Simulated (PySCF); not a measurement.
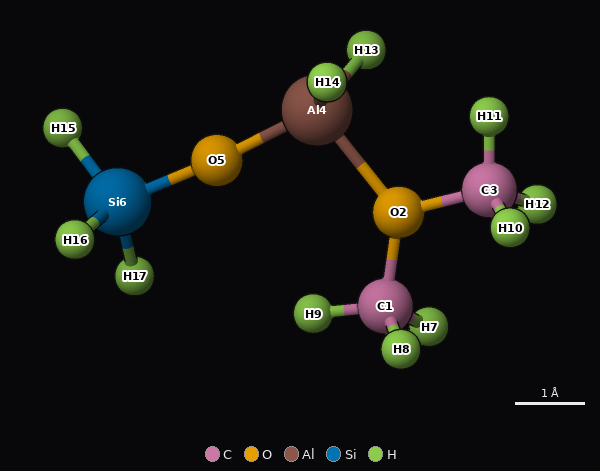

Fig. 1: The structure (ball-and-stick view, seen at a tilt; atoms are numbered from 1 in the order of the input). Sticks mark near contacts.

# Excited-state calculation, with input and output: C2H11AlO2Si

System: C2H11AlO2Si.
Method: TDDFT PW91/def2-SVPD, vertical, gas phase, core orbitals frozen in the response (PySCF 2.14.0).

The geometry comes from this level: GFN2-xTB. It belongs to a series of runs on one base structure; here: PW91/def2-SVPD; 12 states.

### Input file
```
{"job": {"kind": "uv", "xc": "PW91", "basis": "def2-SVPD", "nstates": 12, "ntriplets": 0, "tda": false}, "charge": 0, "multiplicity": 1}
C     -0.844448     1.406622     0.417308
O     -1.055844     0.061378     0.047941
C     -2.412518    -0.309889    -0.024077
Al     0.146977    -1.346976    -0.381344
O      1.643508    -0.582739    -0.176343
Si     3.123876     0.050013    -0.005218
H     -1.305887     2.083845    -0.307949
H     -1.255075     1.603211     1.412387
H      0.233221     1.556694     0.427881
H     -2.900649    -0.189800     0.946943
H     -2.420980    -1.360127    -0.311547
H     -2.938723     0.282104    -0.777999
H     -0.315594    -1.612533    -1.844546
H     -0.279990    -2.359364     0.722515
H      4.053894    -0.700849    -0.846578
H      3.478059    -0.027709     1.414102
H      3.043176     1.458150    -0.424462
```

The first line tells a small driver script what to run in PySCF; the rest is the geometry in Å.

Launched with:
```bash
OMP_NUM_THREADS=1 python <driver script> task.json out
```

### Output
```
coarse grid: 14416 points
cycle   1  E = -764.4453551911  dE =  3.956e-01  |g| = 1.028e+00  |ddm| = 7.060e+00
cycle   2  E = -762.9414121392  dE =  1.504e+00  |g| = 2.733e+00  |ddm| = 3.858e+00
cycle   3  E = -764.6405956379  dE = -1.699e+00  |g| = 2.613e-01  |ddm| = 3.117e+00
cycle   4  E = -764.6488379207  dE = -8.242e-03  |g| = 2.203e-01  |ddm| = 6.048e-01
cycle   5  E = -764.6577427817  dE = -8.905e-03  |g| = 5.721e-02  |ddm| = 2.282e-01
cycle   6  E = -764.6584385920  dE = -6.958e-04  |g| = 1.435e-02  |ddm| = 8.282e-02
cycle   7  E = -764.6584857138  dE = -4.712e-05  |g| = 2.688e-03  |ddm| = 2.003e-02
cycle   8  E = -764.6584874280  dE = -1.714e-06  |g| = 5.008e-04  |ddm| = 5.526e-03
final grid: 127744 points
cycle   9  E = -764.8086032809  dE = -5.558e-05  |g| = 1.264e-02  |ddm| = 2.011e-01
cycle  10  E = -764.8085200118  dE =  8.327e-05  |g| = 2.427e-02  |ddm| = 3.769e-02
cycle  11  E = -764.8086335028  dE = -1.135e-04  |g| = 3.279e-03  |ddm| = 2.434e-02
cycle  12  E = -764.8086359280  dE = -2.425e-06  |g| = 3.998e-04  |ddm| = 4.019e-03
cycle  13  E = -764.8086359511  dE = -2.308e-08  |g| = 2.246e-04  |ddm| = 7.055e-04
cycle  14  E = -764.8086359609  dE = -9.807e-09  |g| = 4.152e-05  |ddm| = 2.747e-04
cycle  15  E = -764.8086359613  dE = -4.068e-10  |g| = 5.940e-06  |ddm| = 8.484e-05
```

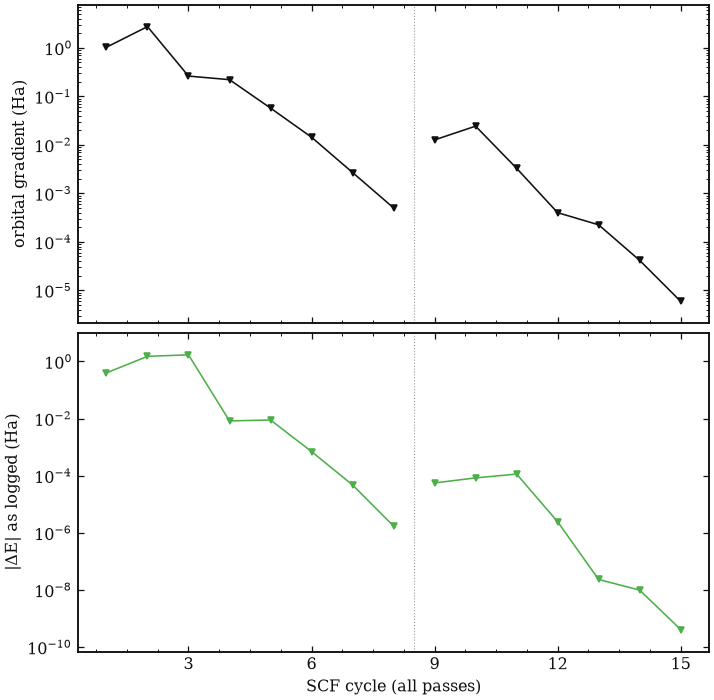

Fig. 2: Convergence of the self-consistent field: orbital gradient and size of the energy change against the SCF cycle. The dotted line marks the change from a coarse to the final integration grid. The first 8 cycles use a coarse grid, the final grid takes over at cycle 9, and the field converges after 15 cycles in all.

```
converged SCF energy = -764.8086359613

Static polarisability (au): isotropic 90.840, principal 81.517 88.885 102.117

Singlet excitations
state   eV       nm        f      main configurations
  1   5.1181    242.2   0.01030   H->L 1.00
  2   5.4489    227.5   0.00055   H->L+1 1.00
  3   5.6998    217.5   0.00305   H->L+2 1.00
  4   6.0672    204.4   0.00085   H-1->L 0.99
  5   6.0934    203.5   0.00034   H->L+3 0.99
  6   6.2208    199.3   0.00233   H-2->L 0.99
  7   6.3256    196.0   0.03285   H->L+4 0.98
  8   6.4161    193.2   0.01420   H-1->L+1 0.99
  9   6.5349    189.7   0.00669   H-2->L+1 0.49, H->L+5 0.46
 10   6.5866    188.2   0.00738   H-2->L+1 0.49, H->L+5 0.42
 11   6.6306    187.0   0.00777   H->L+6 0.93
 12   6.6694    185.9   0.04127   H-1->L+2 0.95
```

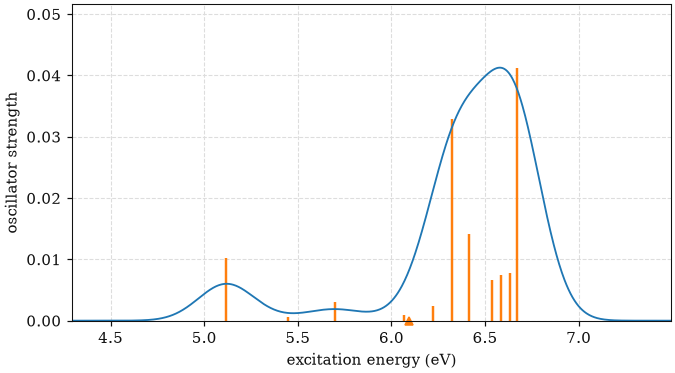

Fig. 3: Computed excitations as sticks (degenerate states added up, dark ones marked on the axis), with a Gaussian envelope of 0.35 eV full width at half maximum, scaled to the tallest. Of the 12 states the lowest lies at 5.12 eV (f = 0.010); the strongest line is at 6.67 eV, or 186 nm (f = 0.041).

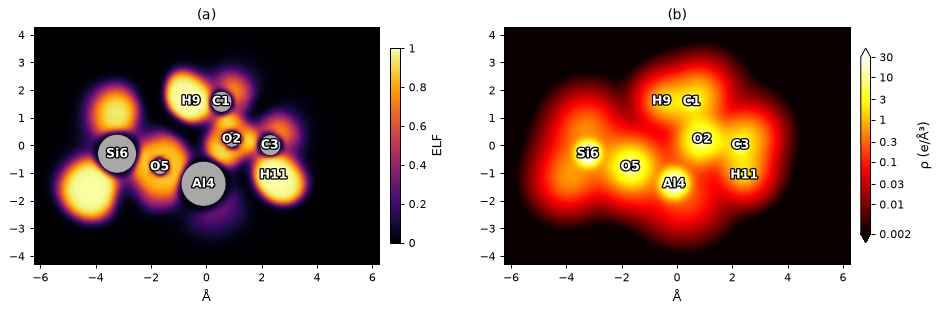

Fig. 4: (a) ELF; (b) electron density on the plane of atoms O2, Al4 and O5. Grey discs, where drawn, cover atomic cores.

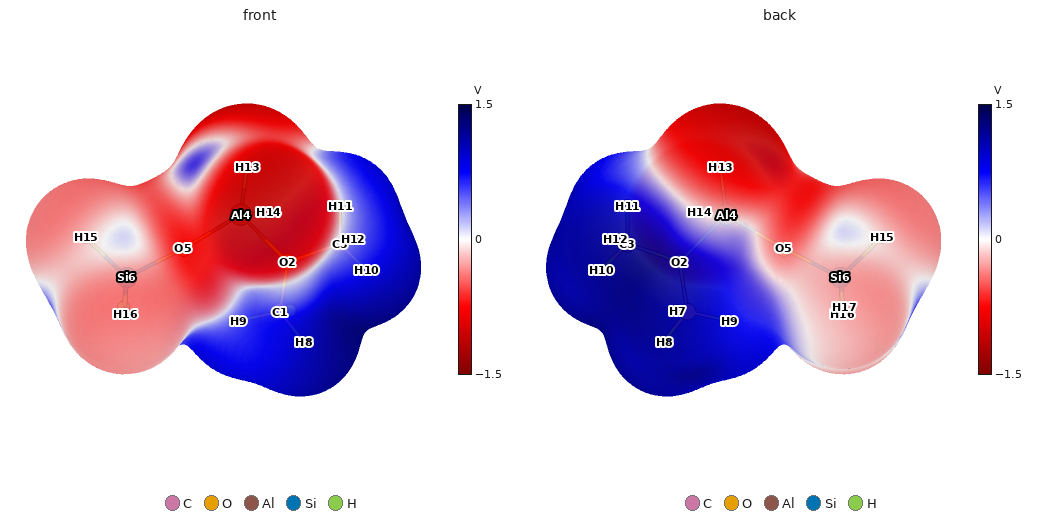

Fig. 5: The electrostatic potential painted on the density surface at 0.001 e/bohr³, seen at a tilt and from behind; red is negative and blue positive. Its dipole moment is 5.20 D.

### Key numbers

- outcome: converged
- total energy: −764.808636 hartree
- HOMO: −5.82 eV
- LUMO: −0.72 eV
- dipole moment: 5.20 D
- mean polarisability: 90.84 a.u.
- lowest excitation: 5.12 eV
- hardware: 1 CPU thread, shared host
- wall time: 80 s
- peak memory: 0.73 GiB

### Remarks

Settings noted for this run: PW91/def2-SVPD; 12 states.

Hardware used: one thread of Arm Neoverse N1. The machine was shared with other jobs.
